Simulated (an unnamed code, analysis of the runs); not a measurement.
# A homologous series of junctions, from (SiH2)2 chain with methyl sulfide ends, between Au (111) faces with adatoms, part 4 of 4

How fast does the conductance fall as the molecule grows?

unnamed code; DFT PBE, plane waves, PAW; relaxation of a junction, electrodes held but for their tips (the session's first sound run).

So far, conductance (G₀): step 3 (transmission between the leads, 90 atoms, molecule oligosilane 2, methyl …) 0.0515; step 6 (transmission, 93 atoms, molecule oligosilane 3, methyl sulfide ends, units 3) 0.0106; step 9 (transmission between the leads, 96 atoms, molecule oligosilane 4, methyl …) 0.0121.

## (11) Relaxing the junction, 102 atoms, molecule oligosilane 6, methyl sulfide ends, units 6

This step: DFT PBE, plane waves, PAW; relaxation of a junction, electrodes held but for their tips (unnamed code).

System of this step: (SiH2)6 chain with methyl sulfide ends, between Au (111) faces with adatoms. The cell holds 102 atoms: 74 Au, 2 S, 2 C, 6 Si and 18 H. Its edges and angles: a = 8.825 Å, b = 8.825 Å, c = 37.829 Å, α = 90.0°, β = 90.0°, γ = 60.0°. Electrodes: Au (111) 3x3 face with an adatom; the apex atoms were set 16.549 Å apart; the free molecule is CS[SiH2][SiH2][SiH2][SiH2][SiH2][SiH2]SC. Regions: lower lead, 37 atoms (37 Au); bridge, 28 atoms (2 S, 2 C, 6 Si and 18 H); upper lead, 37 atoms (37 Au). The structure is stacked along c, and the current runs across the ab planes.

The bridge and the electrodes' tips relax, while 72 atoms stay at the lead's spacing, so that the ends still repeat as a lead.

The input, input.yaml:

```yaml
crystal:
  lattice:
    - [8.8246926292, 0.0, 0.0]
    - [4.4123463146, 7.6424079975, 0.0]
    - [0.0, 0.0, 37.8287914696]
  atoms:
    - { symbol: Au, position: [0.722222222, 0.722222222, 0.0] }
    - { symbol: Au, position: [0.722222222, 0.055555556, 0.0] }
    - { symbol: Au, position: [0.722222222, 0.388888889, 0.0] }
    - { symbol: Au, position: [0.055555556, 0.722222222, 0.0] }
    - { symbol: Au, position: [0.055555556, 0.055555556, 0.0] }
    - { symbol: Au, position: [0.055555556, 0.388888889, 0.0] }
    - { symbol: Au, position: [0.388888889, 0.722222222, 0.0] }
    - { symbol: Au, position: [0.388888889, 0.055555556, 0.0] }
    - { symbol: Au, position: [0.388888889, 0.388888889, 0.0] }
    - { symbol: Au, position: [0.833333333, 0.833333333, 0.063490718] }
    - { symbol: Au, position: [0.833333333, 0.166666667, 0.063490718] }
    - { symbol: Au, position: [0.833333333, 0.5, 0.063490718] }
    - { symbol: Au, position: [0.166666667, 0.833333333, 0.063490718] }
    - { symbol: Au, position: [0.166666667, 0.166666667, 0.063490718] }
    - { symbol: Au, position: [0.166666667, 0.5, 0.063490718] }
    - { symbol: Au, position: [0.5, 0.833333333, 0.063490718] }
    - { symbol: Au, position: [0.5, 0.166666667, 0.063490718] }
    - { symbol: Au, position: [0.5, 0.5, 0.063490718] }
    - { symbol: Au, position: [0.944444444, 0.944444444, 0.126981435] }
    - { symbol: Au, position: [0.944444444, 0.277777778, 0.126981435] }
    - { symbol: Au, position: [0.944444444, 0.611111111, 0.126981435] }
    - { symbol: Au, position: [0.277777778, 0.944444444, 0.126981435] }
    - { symbol: Au, position: [0.277777778, 0.277777778, 0.126981435] }
    - { symbol: Au, position: [0.277777778, 0.611111111, 0.126981435] }
    - { symbol: Au, position: [0.611111111, 0.944444444, 0.126981435] }
    - { symbol: Au, position: [0.611111111, 0.277777778, 0.126981435] }
    - { symbol: Au, position: [0.611111111, 0.611111111, 0.126981435] }
    - { symbol: Au, position: [0.055555556, 0.055555556, 0.190472153] }
    - { symbol: Au, position: [0.055555556, 0.388888889, 0.190472153] }
    - { symbol: Au, position: [0.055555556, 0.722222222, 0.190472153] }
[... 66 atom lines left out ...]
    - { symbol: Au, position: [0.944444444, 0.611111111, 0.936509282] }
    - { symbol: Au, position: [0.944444444, 0.944444444, 0.936509282] }
    - { symbol: Au, position: [0.944444444, 0.277777778, 0.936509282] }
    - { symbol: Au, position: [0.277777778, 0.611111111, 0.936509282] }
    - { symbol: Au, position: [0.277777778, 0.944444444, 0.936509282] }
    - { symbol: Au, position: [0.277777778, 0.277777778, 0.936509282] }
kpoints:
  mp_grid: { grid: [2, 2, 1] }
scf:
  occupations: { method: fermi_dirac, width: 0.1 }
hamiltonian:
  xc: pbe
relax:
  constraints:
    - { sites: [0, 1, 2, 3, 4, 5, 6, 7, 8, 9, 10, 11, 12, 13, 14, 15, 16, 17, 18, 19, 20, 21, 22, 23, 24, 25, 26, 27, 28, 29, 30, 31, 32, 33, 34, 35, 66, 67, 68, 69, 70, 71, 72, 73, 74, 75, 76, 77, 78, 79, 80, 81, 82, 83, 84, 85, 86, 87, 88, 89, 90, 91, 92, 93, 94, 95, 96, 97, 98, 99, 100, 101] }
  f_tol: 0.05
  max_steps: 35
```

Started as:

```
> dft run input.yaml --threads 16 --pin off --max-ram 61440MiB --backend cuda --events-out ev --progress --plain --runs-dir out --max-vram 78GiB
```

Numbers of over 12 decimals in the logs are rounded to 6 here.

Output:

```text
Warning: the atoms were moved onto the symmetric positions of the space group found under crystal.symmetry.tolerance 1.0e-5 (fractional; no operation is sought that the atoms, as they stand in a round, miss by more than twice it, and no atom is moved by as much as it), and the run uses the moved positions. Before a round's move an operation carried an atom to 7.09e-5 Å from where it should land, the largest such dist [...]
[...]
SCF 1 converged in 7 iterations: F = -979449.918753 eV  dr2 = 2.65e-5
[...]
- { symbol: Au, position: [0.277778, 0.944444, 0.746037] }
    - { symbol: Au, position: [0.611111111, 0.277778, 0.746037] }
    - { symbol: Au, position: [0.611111111, 0.611111111, 0.746037] }
    - { symbol: Au, position: [0.611111, 0.944444, 0.746037] }
    - { symbol: Au, position: [0.944444, 0.277778, 0.746037] }
[...]
- { symbol: Au, position: [0.944444, 0.277778, 0.936509] }
    - { symbol: Au, position: [0.277778, 0.611111111, 0.936509] }
    - { symbol: Au, position: [0.277778, 0.944444, 0.936509] }
    - { symbol: Au, position: [0.277778, 0.277778, 0.936509] }
[key lines of the parts left out:]
SCF converged after 7 iterations
```

It took 12 s on 1 × NVIDIA GB200 with 16 threads of Arm Neoverse V2, shared host; peak memory 2 GiB.

Step by step:

```csv
step,energy less that of the first step (eV),largest force component (eV/Å)
1,0.0000,0.5777
2,-0.0987,0.8240
3,-0.2161,0.2081
4,-0.2318,0.1128
5,-0.2382,0.0418
```

The atoms that moved most (Å):

```csv
atom,dx,dy,dz,length
H50,0.114,-0.031,-0.254,0.280
H63,-0.114,0.031,0.254,0.280
H49,-0.008,0.110,-0.219,0.245
H64,0.008,-0.110,0.219,0.245
H61,-0.043,0.046,0.177,0.188
H52,0.043,-0.046,-0.177,0.188
H51,-0.002,0.035,-0.182,0.185
H62,0.002,-0.035,0.182,0.185
```

The largest force component on a free atom ends at 0.042 eV/Å, under the limit of 0.05. The apex atoms end 16.70 Å apart, and their nearest bridge atoms lie at 2.38 Å (Au–S) and 2.38 Å (Au–S).

## (12) Transmission, 102 atoms, molecule oligosilane 6, methyl sulfide ends, units 6

This step: DFT PBE, plane waves, PAW; transmission of a junction between electrodes (unnamed code).

The transmission is computed for this geometry in the same way.

The input, input.yaml:

```yaml
crystal:
  lattice:
    - [8.8246926292, 0.0, 0.0]
    - [4.4123463146, 7.6424079975, 0.0]
    - [0.0, 0.0, 37.8287914696]
  atoms:
    - { symbol: Au, position: [0.722222222, 0.722222222, 1.34e-08] }
    - { symbol: Au, position: [0.722222222, 0.055555556, 1.34e-08] }
    - { symbol: Au, position: [0.722222222, 0.388888889, 1.34e-08] }
    - { symbol: Au, position: [0.055555556, 0.722222222, 1.34e-08] }
    - { symbol: Au, position: [0.055555556, 0.055555556, 1.34e-08] }
    - { symbol: Au, position: [0.055555556, 0.388888889, 1.34e-08] }
    - { symbol: Au, position: [0.388888889, 0.722222222, 1.34e-08] }
    - { symbol: Au, position: [0.388888889, 0.055555556, 1.34e-08] }
    - { symbol: Au, position: [0.388888889, 0.388888889, 1.34e-08] }
    - { symbol: Au, position: [0.833333333, 0.833333333, 0.0634907309] }
    - { symbol: Au, position: [0.833333333, 0.166666667, 0.0634907309] }
    - { symbol: Au, position: [0.833333333, 0.5, 0.0634907309] }
    - { symbol: Au, position: [0.166666667, 0.833333333, 0.0634907309] }
    - { symbol: Au, position: [0.166666667, 0.166666667, 0.0634907309] }
    - { symbol: Au, position: [0.166666667, 0.5, 0.0634907309] }
    - { symbol: Au, position: [0.5, 0.833333333, 0.0634907309] }
    - { symbol: Au, position: [0.5, 0.166666667, 0.0634907309] }
    - { symbol: Au, position: [0.5, 0.5, 0.0634907309] }
    - { symbol: Au, position: [0.944444444, 0.944444444, 0.1269814484] }
    - { symbol: Au, position: [0.944444444, 0.277777778, 0.1269814484] }
    - { symbol: Au, position: [0.944444444, 0.611111111, 0.1269814484] }
    - { symbol: Au, position: [0.277777778, 0.944444444, 0.1269814484] }
    - { symbol: Au, position: [0.277777778, 0.277777778, 0.1269814484] }
    - { symbol: Au, position: [0.277777778, 0.611111111, 0.1269814484] }
    - { symbol: Au, position: [0.611111111, 0.944444444, 0.1269814484] }
    - { symbol: Au, position: [0.611111111, 0.277777778, 0.1269814484] }
    - { symbol: Au, position: [0.611111111, 0.611111111, 0.1269814484] }
    - { symbol: Au, position: [0.055555556, 0.055555556, 0.1904721664] }
    - { symbol: Au, position: [0.055555556, 0.388888889, 0.1904721664] }
    - { symbol: Au, position: [0.055555556, 0.722222222, 0.1904721664] }
[... 66 atom lines left out ...]
    - { symbol: Au, position: [0.944444444, 0.611111111, 0.9365092954] }
    - { symbol: Au, position: [0.944444444, 0.944444444, 0.9365092954] }
    - { symbol: Au, position: [0.944444444, 0.277777778, 0.9365092954] }
    - { symbol: Au, position: [0.277777778, 0.611111111, 0.9365092954] }
    - { symbol: Au, position: [0.277777778, 0.944444444, 0.9365092954] }
    - { symbol: Au, position: [0.277777778, 0.277777778, 0.9365092954] }
kpoints:
  mp_grid: { grid: [4, 4, 1] }
scf:
  occupations: { method: fermi_dirac, width: 0.1 }
hamiltonian:
  xc: pbe
output:
  transmission: { leads: [[93, 0]], e_range: [-0.7, 0.7], de: 0.035, kmesh: [4, 4] }
  dos: { projected: true, e_range: [-5, 4] }
  write_potential: true
  write_density: true
  volumetric_format: npy
```

Output:

```text
[...]
Crystal: 102 atoms, lattice volume = 2551.246 Å³
Basis set: ecut = 420 eV, 49933 PW (Γ)
Bands: 881, of which v1, the nominal top of the filled ones, is band 734 counted from 1 (733 counted from 0)
Symmetry: 2 space group operations
[...]
k-points: 10 of 16
[...]
basis      : 595 plane waves across, 57 finite elements along
  points     : 10, standing for a mesh of 4 x 4
  on the GPU : 8 of these points; the CPU solved the others: they were too small for the GPU, or it had no memory for them, could not solve them or had refused or failed an earlier call
[...]
filled         : 0.4 meV under the level at which it is neutral
    channels       : 7.687500e0 a spin
[...]
junction   : crystal 0 to crystal 0, -0.50 to 34.92 Å
    transmission   : 3.255809e-3 a spin
[...]
resistance     : 2.6443e0 Ω µm² beyond half of each lead's own
[key lines of the parts left out:]
SCF converged after 9 iterations
```

Wall time 13 min (1 × NVIDIA GB200 with 16 threads); peak memory 20 GiB.

The conductance is 0.00329 G₀. The conductance is 0.27 times that of the last run that gave one. The lead's Hamiltonian steps by 28.9 meV, which the program calls too much for a lead. The largest term of the program's error estimate is 45 %, from the k-mesh.

## (13) Side by side

Times are for 1 × NVIDIA GB200 with 16 threads of Arm Neoverse V2, shared host. The runs compared:

```csv
no.,molecule,units,transmission at the Fermi level,step of the lead's Hamiltonian (meV),conductance per area (S/m²),conductance (G₀),added resistance times area (Ω um²),time,memory (GiB)
1,"oligosilane 2, methyl sulfide ends",2,0.05108,26.1,5.92e12,0.05153,0.1678,3 min,18
2,"oligosilane 3, methyl sulfide ends",3,0.01049,23.1,1.22e12,0.01061,0.8195,3.2 min,18
3,"oligosilane 4, methyl sulfide ends",4,0.01199,23.5,1.39e12,0.01212,0.7169,4.4 min,19
4,"oligosilane 6, methyl sulfide ends",6,0.003256,28.9,3.78e11,0.003290,2.644,13 min,20
```

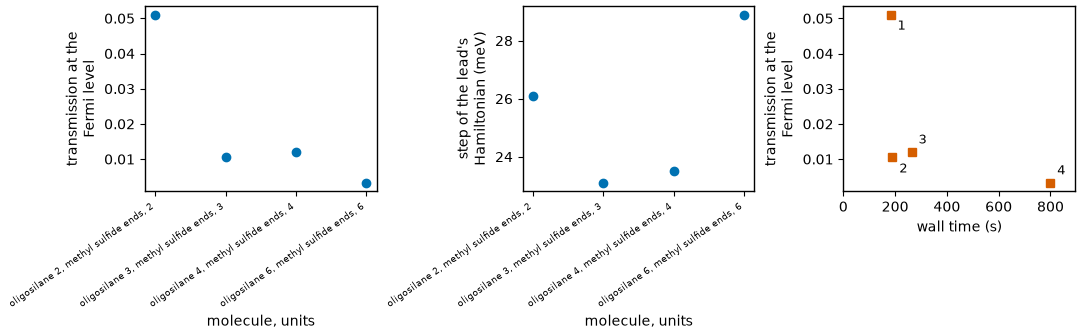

The series as plots; the last panel sets the first result against cost, with the runs numbered as in the table.

The runs together. Table of transmission by energy, zero at the Fermi level:

```csv
energy (eV),"oligosilane 2, methyl sulfide ends, 2","oligosilane 3, methyl sulfide ends, 3","oligosilane 4, methyl sulfide ends, 4","oligosilane 6, methyl sulfide ends, 6"
-0.595,0.0351,0.00663,0.00827,0.00206
-0.490,0.0508,0.0102,0.0135,0.00299
-0.385,0.0357,0.00673,0.00853,0.00233
-0.210,0.0394,0.00767,0.00906,0.00243
0.000,0.0511,0.0105,0.0120,0.00326
0.210,0.122,0.0269,0.0300,0.00757
0.245,0.106,0.0244,0.0292,0.00848
0.385,0.043,0.0117,0.0114,0.00403
0.595,0.0595,0.0201,0.0169,0.00638
```

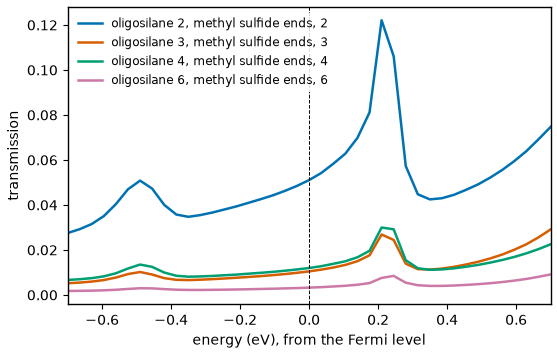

Transmission, plotted against energy.

## (14) Landauer integrals, 102 atoms

This step: Landauer integrals over the computed T(E), interpolated linearly between its energies (analysis of the runs above).

T(E) held rigid; rough near sharp steps of T(E). Table of conductance at 300 K by shift of the leads' level:

```csv
shift of the leads' level (eV),conductance at 300 K (G₀)
-0.350,0.00231
-0.300,0.00229
-0.250,0.00236
-0.200,0.00248
-0.150,0.00263
-0.100,0.00281
-0.050,0.00303
0.000,0.00330
0.050,0.00366
0.100,0.00419
0.150,0.00509
0.200,0.00638
0.250,0.00660
0.300,0.00530
0.350,0.00439
```

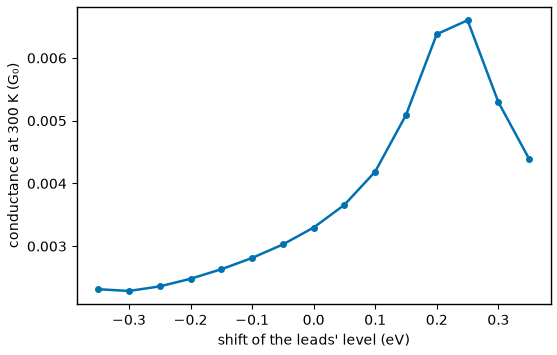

Conductance at 300 K, plotted against shift of the leads' level.

The thermopower is -14.1 μV/K. The Lorenz ratio is 1.04, where the Wiedemann-Franz law gives 1. These values rest on a semilocal level alignment and on the mesh across the current. Moving the level by up to 0.1 eV either way gives -24 to -10 μV/K.

## (15) Summary of results

| Quantity | Value |
| --- | --- |
| conductance, (SiH2)2 chain with methyl sulfide ends | 0.0515 G₀ (one error term of 370 %, so a rough value at best) |
| thermopower, (SiH2)2 chain with methyl sulfide ends | -12.8 μV/K (rough, as the conductance is) |
| conductance, (SiH2)3 chain with methyl sulfide ends | 0.0106 G₀ (one error term of 54 %, so a rough value at best) |
| thermopower, (SiH2)3 chain with methyl sulfide ends | -15.2 μV/K (rough, as the conductance is) |
| conductance, (SiH2)4 chain with methyl sulfide ends | 0.0121 G₀ (one error term of 56 %, so a rough value at best) |
| thermopower, (SiH2)4 chain with methyl sulfide ends | -13.9 μV/K (rough, as the conductance is) |
| conductance, (SiH2)6 chain with methyl sulfide ends | 0.00329 G₀ |
| thermopower, (SiH2)6 chain with methyl sulfide ends | -14.1 μV/K |

Semilocal functionals put a molecule's frontier levels too near the Fermi level, so conductances off resonance usually come out too high. The mesh of 4 × 4 points across the current is coarse: where the lead's channel count steps, T(E) can show bumps that belong to the mesh. Transport is coherent and elastic here: the atoms are frozen, so scattering by vibrations plays no part. The (SiH2)3 chain with methyl sulfide ends is not all-trans: 1 backbone bond is gauche, so it is another conformer than a stretched chain, and no decay constant is fitted. The free region is short: held atoms still bear up to 0.5 eV/Å after a relaxation. Spin-orbit coupling is left out, which matters for the bands of heavy atoms. In 2 runs the program finds the step of the lead's Hamiltonian too large, so longer leads may change the transmission. One term of the program's error estimate for a conductance, of a junction or of the perfect wire, reaches 370 % in this session.

[Logs are printed without paths, hosts, clocks, repeated set-up lines and the standing remarks that a program may print on its own settings, such as how far it seeks lower states.]

[Hosts, paths, dates, database ids (printed as entryN), source tags and the programs' standing remarks are cut or masked in the printed files.]
